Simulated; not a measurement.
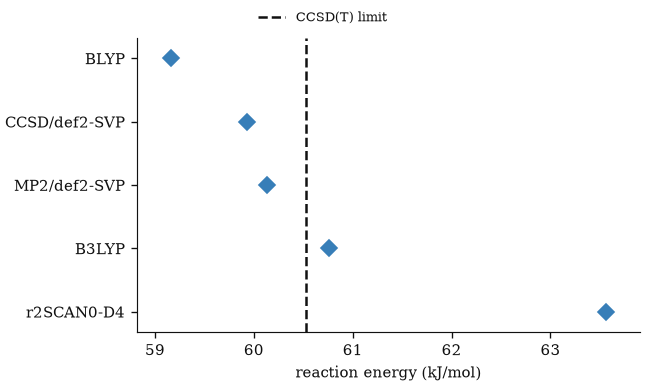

Electronic reaction energy of AlCl₂F ([F][Al]([Cl])[Cl]) + CH₅N (CN) → CH₄AlClFN (C[NH][Al]([F])[Cl]) + HCl (Cl) (SMILES in brackets) at several levels (functionals in def2-TZVPP unless a basis is named), isolated molecules at PBE0-D4 triple-zeta geometries, minima by their frequencies, no zero-point or thermal terms. The line is frozen-core CCSD(T) at the basis limit (MP2 extrapolated from triple and quadruple zeta, plus CCSD(T) less MP2 in a smaller set). No dispersion term is added to BLYP and B3LYP. The distance of CCSD/def2-SVP and MP2/def2-SVP to the limit includes basis error.

What do zero-point energy and temperature add?

Answer. Zero-point change −11.1 kJ/mol; at 298.15 K and 1 bar the CCSD(T) limit plus thermal terms gives an enthalpy of reaction of 51.9 and a free energy of 55.6 kJ/mol (harmonic PBE0-D4 modes, ideal gas).

What range do the values span, the line included?

Answer. From 59.2 kJ/mol (BLYP) to 63.6 kJ/mol (r2SCAN0-D4).

Known limits of this run: one conformer of each flexible molecule.
